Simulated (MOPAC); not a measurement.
Run report: CH$_{3}$ClOZn, excited-state calculation (part 1 of 2)

CH$_{3}$ClOZn, SMILES C[O][Zn][Cl], computed with MNDO, closed shell, COSMO solvent water (MOPAC 23.2.5).

A bond length was changed on purpose from its optimised value.

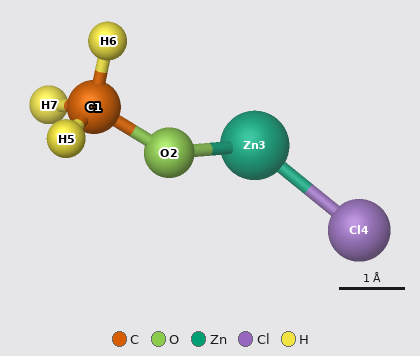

Figure 1. The input geometry (ball-and-stick view, seen at a tilt; atoms are numbered from 1 in the order of the input). Sticks mark near contacts. Bond lengths as drawn: Cl–Zn 2.08 Å, C–H 0.99 to 1.09 Å, C–O 1.40 Å and O–Zn 1.76 Å.

**Input file (input.mop)**
```
MNDO N**2=1.776 C.I.=(5,3) MECI 1SCF EPS=78.4 AUX(PRECISION=6) THREADS=1
CH3ClOZn
C[O][Zn][Cl]
C
O 1 r2
Zn 2 r3 1 a3
Cl 3 r4 2 a4 1 d4
H 1 r5 2 a5 3 d5
H 1 r6 5 a6 2 d6
H 1 r7 5 a7 6 d7

r2 1.397020
r3 1.755114
a3 137.563320
r4 2.083128
a4 123.542760
d4 177.784090
r5 0.986000
a5 105.919380
d5 178.855770
r6 1.094332
a6 108.557700
d6 -120.585390
r7 1.094216
a7 108.532040
d7 -118.620970
```

Command:
```bash
mopac input.mop
```

**What the program printed**
```
MOPAC v23.2.5
MNDO CALCULATION RESULTS

 *  MNDO       - The MNDO Hamiltonian to be used
 *  C.I.=(N,M) - 3 DOUBLY FILLED LEVELS USED IN A C.I. INVOLVING 5 M.O.'S
 *  EPS=78.4   - USE COSMO IMPLICIT SOLVATION MODEL
 *  N**2=1.776 - USED IN COSMO-CI
 *  1SCF       - DO 1 SCF AND THEN STOP
 *  THREADS=1  - MULTI-THREADING NOT USED
 *  AUX        - OUTPUT AUXILIARY INFORMATION
 *  MECI       - M.E.C.I. WORKING TO BE PRINTED
MNDO N**2=1.776 C.I.=(5,3) MECI 1SCF EPS=78.4 AUX(PRECISION=6) THREADS=1 SYMMETRY
 CH3ClOZn
 C[O][Zn][Cl]
  ATOM    CHEMICAL      BOND LENGTH      BOND ANGLE     TWIST ANGLE
 NUMBER    SYMBOL       (ANGSTROMS)      (DEGREES)       (DEGREES)
   (I)                     NA:I           NB:NA:I       NC:NB:NA:I       NA    NB    NC
     1       C          0.00000000       0.0000000       0.0000000        0     0     0
     2       O          1.39702000  *    0.0000000       0.0000000        1     0     0
     3      Zn          1.75511400  *  137.5633200  *    0.0000000        2     1     0
     4      Cl          2.08312800  *  123.5427600  *  177.7840900  *     3     2     1
     5       H          0.98600000  *  105.9193800  *  178.8557700  *     1     2     3
     6       H          1.09433200  *  108.5577000  * -120.5853900  *     1     5     2
     7       H          1.09421600  *  108.5320400  * -118.6209700  *     1     5     6

          CARTESIAN COORDINATES

    NO.       ATOM           X           Y           Z

     1         C          0.0000      0.0000      0.0000
     2         O          1.3970      0.0000      0.0000
     3        Zn          2.6923      1.1843      0.0000
     4        Cl          4.7125      0.6806      0.0671
     5         H         -0.2704     -0.9480     -0.0189
     6         H         -0.4121      0.4618      0.9025
     7         H         -0.4154      0.4978     -0.8814

           Empirical Formula: C H3 O Zn Cl  =     7 atoms

      MOLECULAR POINT GROUP   :   Cs

      RHF CALCULATION, NO. OF DOUBLY OCCUPIED LEVELS = 11

 -------------------------------------------------------------------------------
 MNDO N**2=1.776 C.I.=(5,3) MECI 1SCF EPS=78.4 AUX(PRECISION=6) THREADS=1 SYMMETRY
 CH3ClOZn
 C[O][Zn][Cl]

     1SCF WAS SPECIFIED, SO BFGS WAS NOT USED
     SCF FIELD WAS ACHIEVED

                              MNDO CALCULATION

          FINAL HEAT OF FORMATION =        -65.46709 KCAL/MOL =    -273.91432 KJ/MOL
          VAN DER WAALS AREA      =        112.82 SQUARE ANGSTROMS

          DIELECTRIC ENERGY       =         -1.18884 EV
          COSMO AREA              =        112.82 SQUARE ANGSTROMS
          COSMO VOLUME            =         90.63 CUBIC ANGSTROMS

          IONIZATION POTENTIAL    =         11.078491 EV          STATE:   1 SINGLET A'
          HOMO LUMO ENERGIES (EV) =        -11.078  0.445
          NO. OF FILLED LEVELS    =         11
          MOLECULAR WEIGHT        =        131.8671         POINT GROUP:  Cs

          MOLECULAR DIMENSIONS (Angstroms)

            Atom       Atom       Distance
            H     5   Cl     4     5.24306
            H     7    H     6     1.78418
            H     6   Cl     4     1.40188

          SCF CALCULATIONS        =          2

          WALL-CLOCK TIME         =      0.027 SECONDS
          COMPUTATION TIME        =      0.027 SECONDS

  ATOM    CHEMICAL      BOND LENGTH      BOND ANGLE     TWIST ANGLE
 NUMBER    SYMBOL       (ANGSTROMS)      (DEGREES)       (DEGREES)
   (I)                     NA:I           NB:NA:I       NC:NB:NA:I       NA    NB    NC
     1       C          0.00000000       0.0000000       0.0000000        0     0     0
     2       O          1.39702000  *    0.0000000       0.0000000        1     0     0
     3      Zn          1.75511400  *  137.5633200  *    0.0000000        2     1     0
     4      Cl          2.08312800  *  123.5427600  *  177.7840900  *     3     2     1
     5       H          0.98600000  *  105.9193800  *  178.8557700  *     1     2     3
     6       H          1.09433200  *  108.5577000  * -120.5853900  *     1     5     2
     7       H          1.09421600  *  108.5320400  * -118.6209700  *     1     5     6

                             CARTESIAN COORDINATES

   1    C        0.000000000     0.000000000     0.000000000
   2    O        1.397020000     0.000000000     0.000000000
   3   Zn        2.692335394     1.184307047     0.000000000
   4   Cl        4.712528545     0.680585693     0.067131919
   5    H       -0.270444524    -0.947996436    -0.018934557
   6    H       -0.412094782     0.461780254     0.902496213
   7    H       -0.415373166     0.497824954    -0.881444328

           Empirical Formula: C H3 O Zn Cl  =     7 atoms

      MOLECULAR POINT GROUP   :   Cs

                  EIGENVALUES
 -40.72439 -27.80993 -24.27407 -16.68446 -15.51322 -15.22040 -14.27901 -12.86046
 -12.72472 -11.39914 -11.07849   0.44504   2.02401   2.28755   3.12619   4.49856
   4.65195   5.82809   6.72548

              NET ATOMIC CHARGES AND DIPOLE CONTRIBUTIONS

  ATOM NO.   TYPE          CHARGE      No. of ELECS.   s-Pop       p-Pop
    1          C           0.283311        3.7167     1.18571     2.53098
    2          O          -0.546330        6.5463     1.77071     4.77562
    3         Zn           0.769671        1.2303     0.45430     0.77603
    4         Cl          -0.414287        7.4143     1.97128     5.44301
    5          H          -0.019549        1.0195     1.01955
    6          H          -0.036662        1.0367     1.03666
    7          H          -0.036155        1.0362     1.03615
 DIPOLE           X         Y         Z       TOTAL
 POINT-CHG.    -2.920     2.945    -0.138     4.150
 HYBRID        -0.521     1.436    -0.045     1.528
 SUM           -3.441     4.381    -0.183     5.574

          ATOMIC ORBITAL ELECTRON POPULATIONS

     Atom    s        px        py        pz
    1  C   1.18571   0.74619   0.89887   0.88592
    2  O   1.77071   1.21038   1.69628   1.86896
    3 Zn   0.45430   0.44758   0.17345   0.15500
    4 Cl   1.97128   1.57219   1.92585   1.94497
    5  H   1.01955
    6  H   1.03666
    7  H   1.03615

          MULTI-ELECTRON CONFIGURATION INTERACTION CALCULATION

          COMPONENT OF SPIN  =  0.0

           NO OF CONFIGURATIONS CONSIDERED = 100

 CONFIGURATIONS CONSIDERED IN C.I.
 M.O. NUMBER :         9  10  11  12  13
          ENERGY

              1        1   1   1   0   0
          0.0000       1   1   1   0   0

              2        1   1   1   0   0
          5.9947       1   1   0   1   0

              3        1   1   1   0   0
          6.9778       1   1   0   0   1

              4        1   1   1   0   0
          6.3421       1   0   1   1   0

              5        1   1   1   0   0
          7.5474       1   0   1   0   1

              6        1   1   1   0   0
         19.8633       1   0   0   1   1

              7        1   1   1   0   0
          6.0357       0   1   1   1   0

              8        1   1   1   0   0
          9.2093       0   1   1   0   1

              9        1   1   1   0   0
         15.2132       0   1   0   1   1

             10        1   1   1   0   0
         15.5895       0   0   1   1   1

             11        1   1   0   1   0
          5.9947       1   1   1   0   0

             12        1   1   0   1   0
         20.7026       1   1   0   1   0

             13        1   1   0   1   0
         20.7649       1   1   0   0   1

             14        1   1   0   1   0
         20.3342       1   0   1   1   0

             15        1   1   0   1   0
         20.6186       1   0   1   0   1

             16        1   1   0   1   0
         41.6477       1   0   0   1   1

             17        1   1   0   1   0
         13.3301       0   1   1   1   0

             18        1   1   0   1   0
         15.5829       0   1   1   0   1

             19        1   1   0   1   0
         30.3000       0   1   0   1   1

             20        1   1   0   1   0
         29.9605       0   0   1   1   1

             21        1   1   0   0   1
          6.9778       1   1   1   0   0

             22        1   1   0   0   1
         20.7649       1   1   0   1   0

             23        1   1   0   0   1
         23.1230       1   1   0   0   1

             24        1   1   0   0   1
         20.2278       1   0   1   1   0

             25        1   1   0   0   1
         22.8081       1   0   1   0   1

             26        1   1   0   0   1
         42.9164       1   0   0   1   1

             27        1   1   0   0   1
         15.5740       0   1   1   1   0

             28        1   1   0   0   1
         20.1226       0   1   1   0   1

             29        1   1   0   0   1
         33.9189       0   1   0   1   1

             30        1   1   0   0   1
         33.4107       0   0   1   1   1

             31        1   0   1   1   0
          6.3421       1   1   1   0   0

             32        1   0   1   1   0
         20.3342       1   1   0   1   0

             33        1   0   1   1   0
         20.2278       1   1   0   0   1

             34        1   0   1   1   0
         21.5327       1   0   1   1   0

             35        1   0   1   1   0
         21.6485       1   0   1   0   1

             36        1   0   1   1   0
         41.9617       1   0   0   1   1

             37        1   0   1   1   0
         13.3879       0   1   1   1   0

             38        1   0   1   1   0
         15.4721       0   1   1   0   1

             39        1   0   1   1   0
         29.4733       0   1   0   1   1

             40        1   0   1   1   0
         30.7007       0   0   1   1   1

             41        1   0   1   0   1
          7.5474       1   1   1   0   0

             42        1   0   1   0   1
         20.6186       1   1   0   1   0

             43        1   0   1   0   1
         22.8081       1   1   0   0   1

             44        1   0   1   0   1
         21.6485       1   0   1   1   0

             45        1   0   1   0   1
         24.0601       1   0   1   0   1

             46        1   0   1   0   1
         43.4526       1   0   0   1   1

             47        1   0   1   0   1
         15.8540       0   1   1   1   0

             48        1   0   1   0   1
         20.2340       0   1   1   0   1

             49        1   0   1   0   1
         33.3144       0   1   0   1   1

             50        1   0   1   0   1
         34.3731       0   0   1   1   1

             51        1   0   0   1   1
         19.8633       1   1   1   0   0

             52        1   0   0   1   1
         41.6477       1   1   0   1   0

             53        1   0   0   1   1
         42.9164       1   1   0   0   1

             54        1   0   0   1   1
         41.9617       1   0   1   1   0

             55        1   0   0   1   1
         43.4526       1   0   1   0   1

             56        1   0   0   1   1
         71.5582       1   0   0   1   1

             57        1   0   0   1   1
         29.4696       0   1   1   1   0

             58        1   0   0   1   1
         32.9288       0   1   1   0   1

             59        1   0   0   1   1
         54.7224       0   1   0   1   1

             60        1   0   0   1   1
         55.0653       0   0   1   1   1

             61        0   1   1   1   0
          6.0357       1   1   1   0   0

             62        0   1   1   1   0
         13.3301       1   1   0   1   0
```
